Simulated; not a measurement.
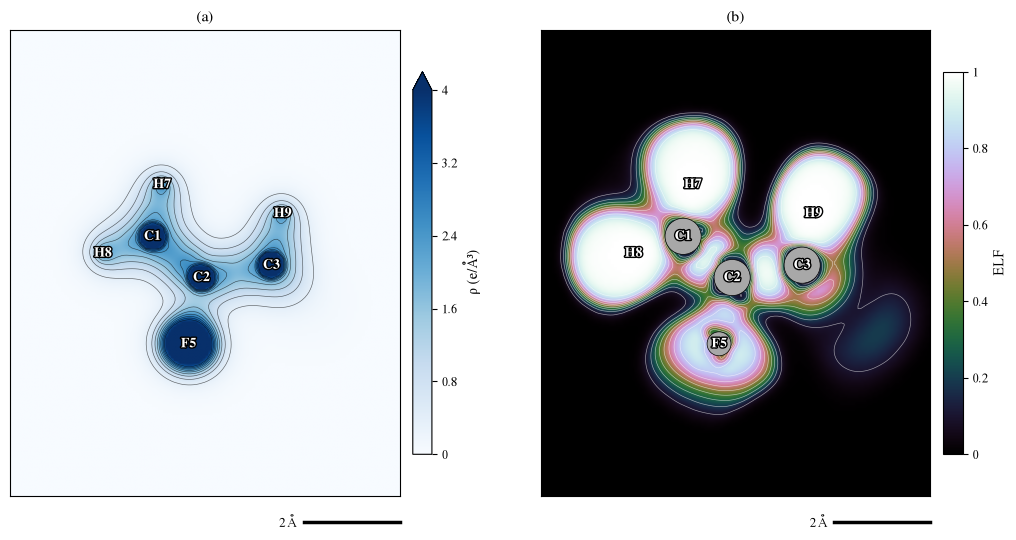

C$_{3}$H$_{4}$ClFNa (charge +1). (a) electron density; (b) ELF on the plane of atoms C2, C1 and H7. Grey discs cover the atomic cores in the ELF map.

Geometry: BLYP-D3(BJ)/def2-SVP.

All numbers below come from isolated molecule in a Gaussian basis; Kohn-Sham density functional theory, functional PBE0.

The calculation's input:

```
crystal:
  periodic: [false, false, false]
  atoms:
    - {symbol: C, position_ang: [2.382636, 0.240029, 1.473627]}
    - {symbol: C, position_ang: [1.189960, -0.357447, 1.397870]}
    - {symbol: C, position_ang: [0.814980, -1.660319, 0.795451]}
    - {symbol: Cl, position_ang: [0.000074, -2.774492, 2.072131]}
    - {symbol: F, position_ang: [0.065416, 0.297852, 1.937489]}
    - {symbol: Na, position_ang: [-1.350237, -0.756838, 3.323965]}
    - {symbol: H, position_ang: [3.272473, -0.266933, 1.077630]}
    - {symbol: H, position_ang: [2.490552, 1.244993, 1.904376]}
    - {symbol: H, position_ang: [1.696823, -2.213412, 0.432352]}
    - {symbol: H, position_ang: [0.060507, -1.564383, -0.006863]}
basis:
  gaussian:
    orbitals: def2-SVPD
total_charge: 1
hamiltonian:
  xc: pbe0
output:
  forces: true
  orbitals: {seedname: orbitals}
```

Launched as:

```sh
dft run input.yaml --threads 2 --pin off --max-ram 4350MiB --events-out events.jsonl --progress --plain --runs-dir runs
```

Q: What do the fields say about this system?

A: The section cuts through C, F and H sites.
C–C (1.34 Å): ρ at the midpoint is about 2.3 e/Å³; the ELF peaks at about 0.90 between the atoms: a short, multiple covalent bond.
C–F (1.41 Å): ρ is about 1.9 e/Å³ halfway, with its minimum of 1.4 e/Å³ about 0.5 Å from C; the ELF peaks at about 0.85 between the atoms (a polar covalent bond).
C–H (1.10 Å): the density is about 2 e/Å³ at the midpoint; the ELF climbs to about 1 towards the hydrogen, as it does in any bond to H: a covalent bond by its length.
C–C (1.48 Å): the density is about 1.8 e/Å³ at the midpoint; the ELF peaks at about 0.95 between the atoms (localised, covalent bonding).

The run behind this (10 atoms in its input) took 6.6 s (wall time) on 2 threads of Arm Neoverse V1. The host was shared with other jobs. The program was a development build.
